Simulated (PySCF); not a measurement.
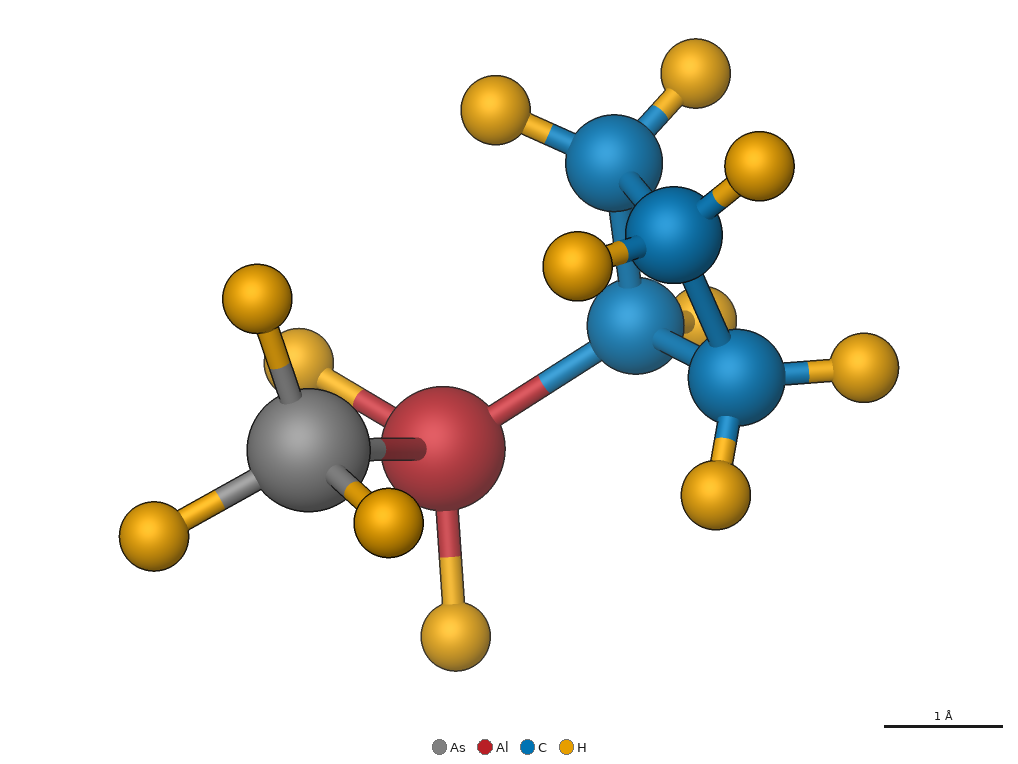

Ball-and-stick drawing of a structure.

The geometry was computed by an optimisation with PBE0-D3(BJ)/def2-SVP. No frequency run is at hand to confirm it as a minimum.

Which formula does it have?

C₄H₁₂AlAs, 18 atoms: 4 carbon, 12 hydrogen, 1 aluminium and 1 arsenic.

Count the bonded pairs by element.

7 C–H, 4 C–C, 3 As–H, 2 Al–H, 1 Al–As, 1 C–Al.

What is its SMILES?

[AsH3+][AlH2-][CH]1CCC1

More results for the same structure follow; atom numbers are the same in all pictures, views and colours differ.

Geometry

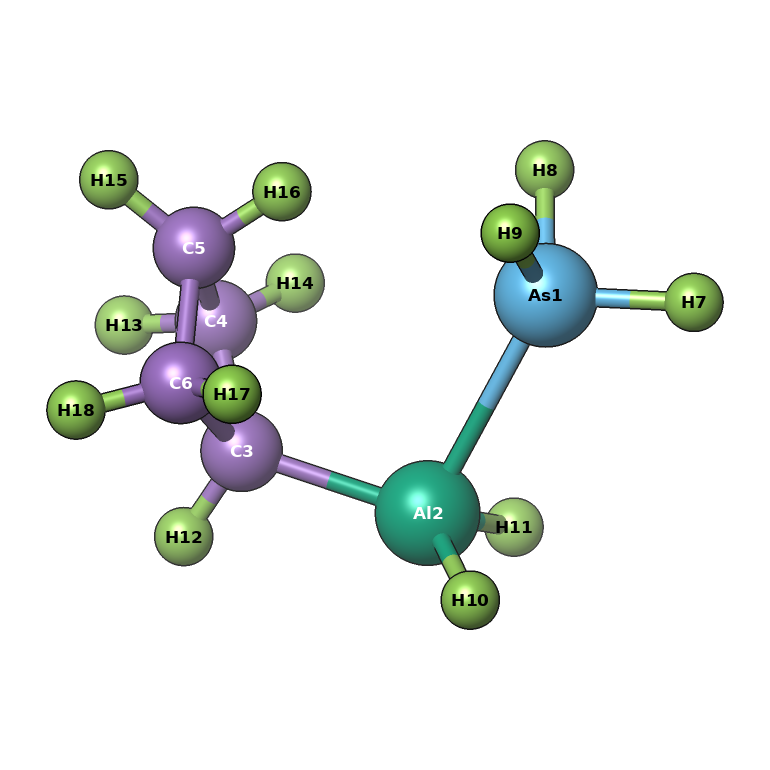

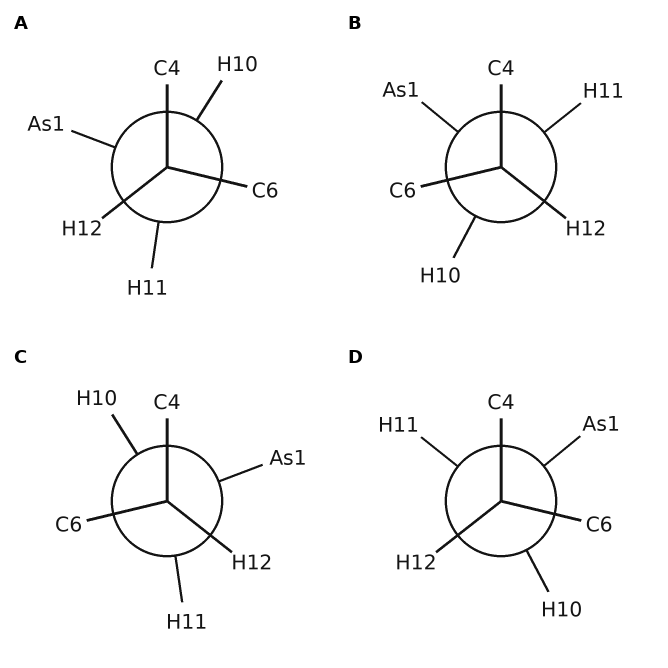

Distant atoms are faded towards the background colour. Bonds that would overlap in a projection are set slightly apart. No frequency run is at hand to confirm it as a minimum.

Which Newman projection shows the view along C3–Al2, with C3 in front?

D. The torsion angle C4–C3–Al2–As1 is 51°, synclinal (gauche).

Dipole moment

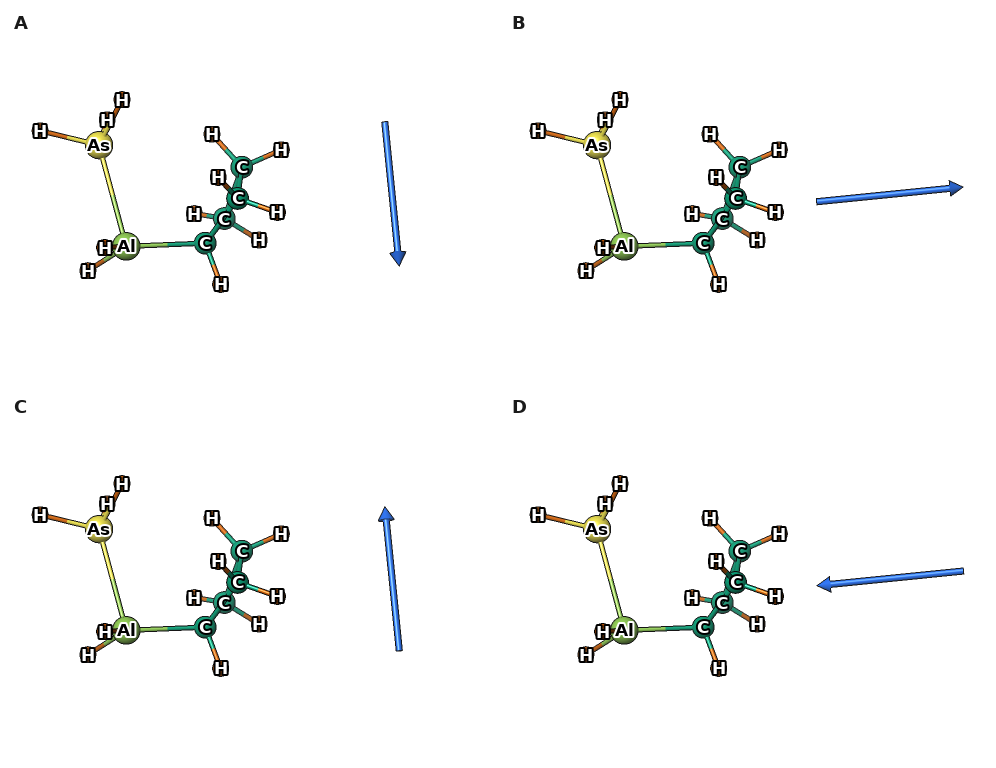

The same molecule four times, each with an arrow. No frequency run is at hand to confirm it as a minimum. Method: PBE0/pcSseg-0, gas phase (PySCF 2.14.0).

Which arrow points along the dipole moment, from the negative to the positive end?

C. The dipole moment is 4.01 D.

NMR shielding

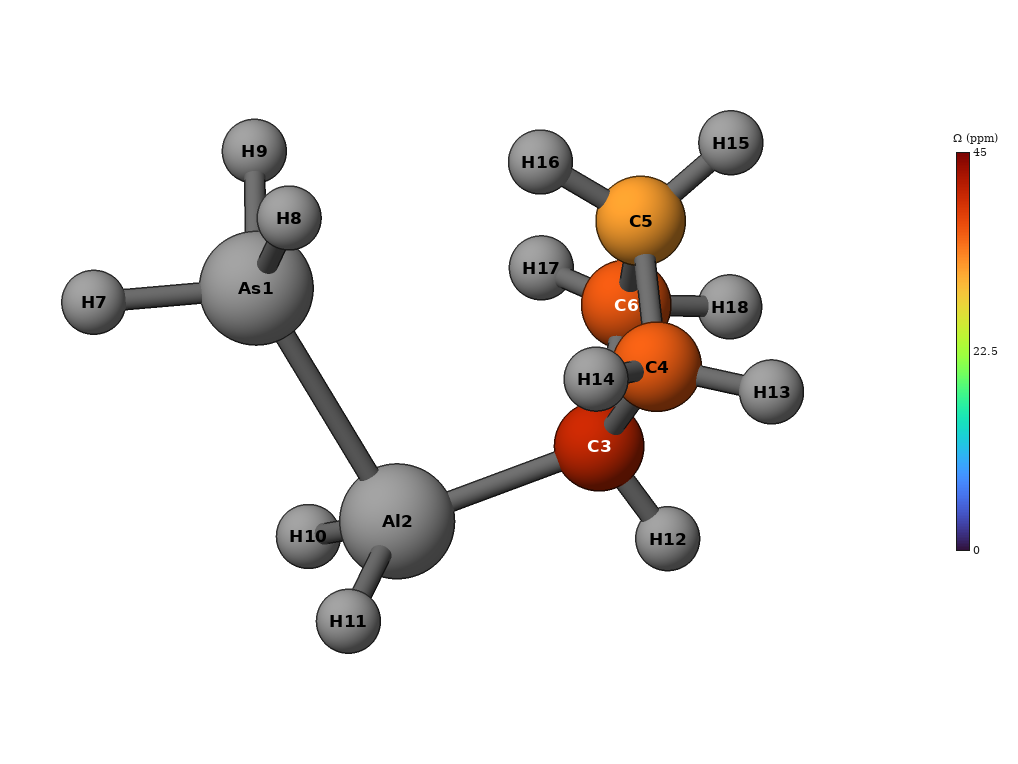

The C atoms are coloured by the span of their shielding tensor. No frequency run is at hand to confirm it as a minimum. Properties computed with GIAO PBE0/pcSseg-0 NMR shielding, non-relativistic, gas phase (PySCF 2.14.0). Principal shieldings σ11 ≤ σ22 ≤ σ33, span Ω = σ33 − σ11, skew κ = 3(σiso − σ22)/Ω.

Which C atom has the most anisotropic shielding?

C3, with a span of 40 ppm.

Give the shielding tensors of the C atoms.

| atom | σ11 | σ22 | σ33 | σiso | Ω | κ |
| --- | --- | --- | --- | --- | --- | --- |
| C3 | 157.0 | 189.2 | 197.0 | 181.0 | 40.0 | −0.61 |
| C4 | 150.4 | 163.9 | 186.0 | 166.8 | 35.6 | 0.24 |
| C5 | 154.4 | 166.7 | 186.1 | 169.1 | 31.7 | 0.22 |
| C6 | 150.1 | 164.1 | 186.0 | 166.8 | 35.9 | 0.22 |

Shieldings and span in ppm.

Quadrupole coupling

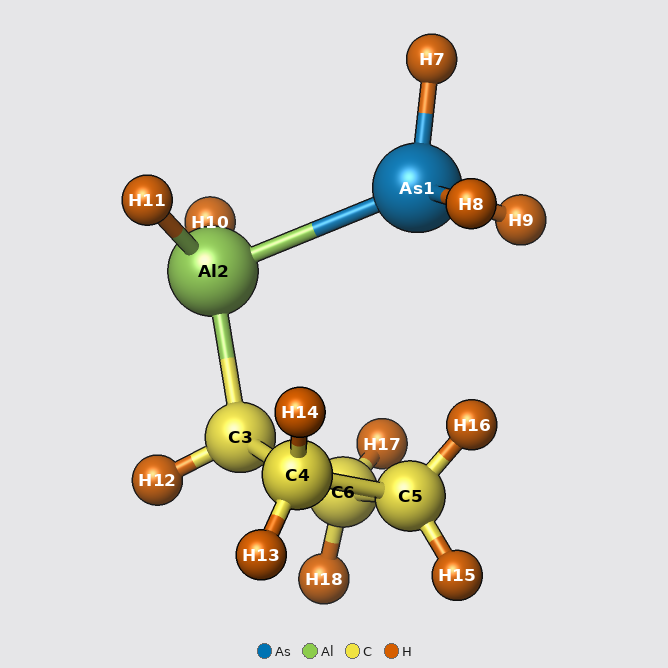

No frequency run is at hand to confirm it as a minimum. Electric field gradients from the ground-state density, PBE0/pcSseg-0 (PySCF 2.14.0), non-relativistic apart from any core potentials.

Give the largest field-gradient component, the quadrupole coupling constant and the asymmetry for 75As at As1 (Q = 314 mb), 27Al at Al2 (Q = 146.6 mb), 2H at H7 (Q = 2.86 mb), 2H at H8 (Q = 2.86 mb), 2H at H9 (Q = 2.86 mb), 2H at H10 (Q = 2.86 mb).

| atom | V_zz (a.u.) | e²qQ/h (MHz) | η |
| --- | --- | --- | --- |
| As1 | −2.173 | −160.3 | 0.01 |
| Al2 | 1.073 | 37.0 | 0.00 |
| H7 | 0.200 | 0.134 | 0.05 |
| H8 | 0.200 | 0.134 | 0.05 |
| H9 | 0.200 | 0.134 | 0.05 |
| H10 | 0.120 | 0.081 | 0.08 |

Charges

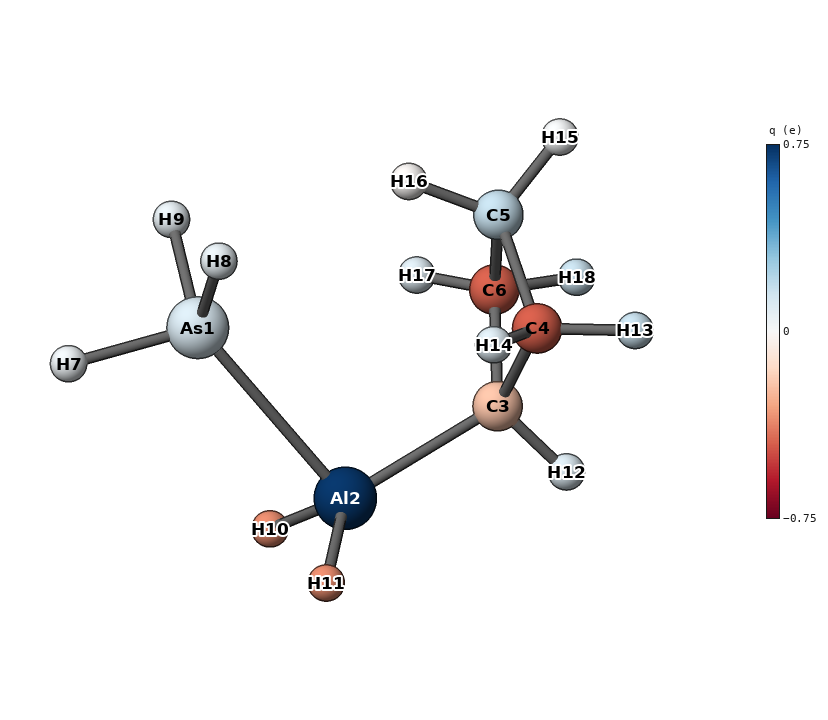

Atoms are coloured by their ESP-fitted charges. No frequency run is at hand to confirm it as a minimum. Method: PBE0/pcSseg-0, gas phase (PySCF 2.14.0).

List the ESP-fitted charges.

```tsv
atom	value (e)
As1	0.12
Al2	0.73
C3	−0.21
C4	−0.45
C5	0.17
C6	−0.44
H7	0.04
H8	0.06
H9	0.06
H10	−0.35
H11	−0.35
H12	0.10
H13	0.16
H14	0.10
H15	0.02
H16	−0.01
H17	0.10
H18	0.17
```

Wall time of the runs with 18 atoms in the input: PBE0/pcSseg-0 NMR shielding, 13 s; PBE0-D3(BJ)/def2-SVP geometry optimisation, 3.5 min. They ran on one thread (processor not recorded). Each time covers all that its run computed.
